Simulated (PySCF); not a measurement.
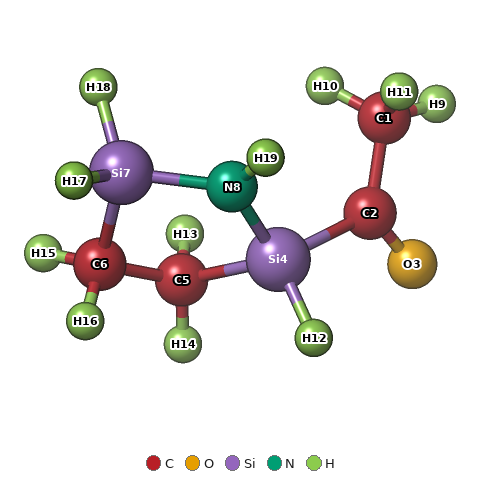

The molecule: C₄H₁₁NOSi₂, SMILES CC(=O)[Si@@H]1CC[SiH2]N1.

Kohn-Sham orbital energies near the frontier, CAM-B3LYP/def2-SVPD (IEF-PCM acetone) in PySCF, at a PBE0-D3(BJ)/def2-SVP geometry (no frequency check); empty levels in grey, levels within 0.03 eV side by side.

Where do the frontier orbitals lie?

Answer. HOMO at −8.06 eV, LUMO at 0.08 eV, 8.15 eV apart.

List the levels with the atoms that carry most of them (a dash for levels above zero or within 0.03 eV of another, where shares mean little).

Answer.
| orbital | energy (eV) | Löwdin shares |
| --- | --- | --- |
| LUMO+1 | 1.17 | – |
| LUMO | 0.08 | – |
| HOMO | −8.06 | O3 36 %, C2 17 %, N8 15 % |
| HOMO−1 | −8.86 | N8 32 %, Si7 11 %, Si4 10 % |
| HOMO−2 | −9.75 | C6 18 %, Si7 16 %, C5 16 % |

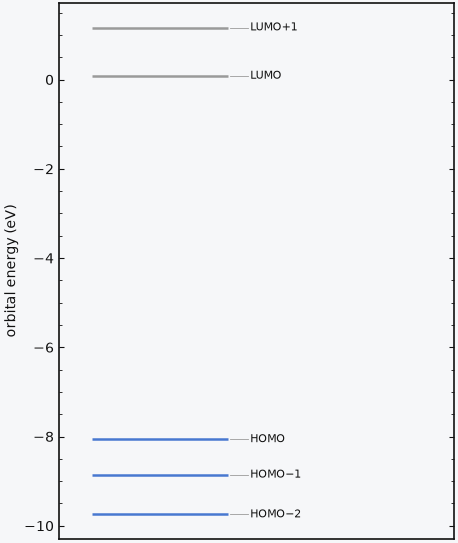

Caveats: one conformer of a flexible molecule; empty levels above zero depend strongly on the basis.

Time and hardware: the TDDFT CAM-B3LYP/def2-SVPD run behind this (19 atoms in its input) took 2.2 min of wall time on one thread of Arm Neoverse N1, with a peak memory of 1.5 GiB. The host was shared, so the time is rough.
